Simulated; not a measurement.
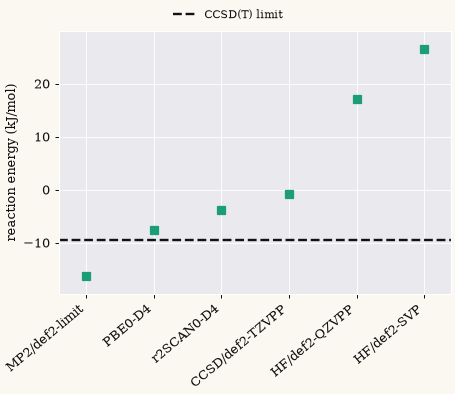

Electronic reaction energy of InH₂I ([InH2][I]) + C₃H₈O₂ (OCCCO) → CH₄IInO (O[CH2][InH][I]) + C₂H₆O (CCO) (SMILES in brackets) at several levels (functionals in def2-TZVPP unless a basis is named), isolated molecules at PBE0-D4 triple-zeta geometries, minima by their frequencies, no zero-point or thermal terms. The line is frozen-core CCSD(T) at the basis limit (MP2 extrapolated from triple and quadruple zeta, plus CCSD(T) less MP2 in a smaller set). The distance of CCSD/def2-TZVPP and HF/def2-SVP to the limit includes basis error. Core potentials past Kr. The limit lies 4.9 kJ/mol from CCSD(T)/def2-TZVPP, so the line itself is uncertain by a part of that.

What range do the values span, the line included?

Answer. From −16.3 kJ/mol (MP2/def2-limit) to 26.5 kJ/mol (HF/def2-SVP).

Which level comes closest to the line (CCSD(T) limit), and which misses most?

Answer. Closest PBE0-D4 (−7.6 kJ/mol), against −9.5 kJ/mol; farthest HF/def2-SVP (26.5 kJ/mol).

Known limits of this run: outer-core shells are correlated without core-valence functions, which makes the correlated values less sure; spin-orbit coupling is left out, and with In and I it can shift these values; one conformer of each flexible molecule.
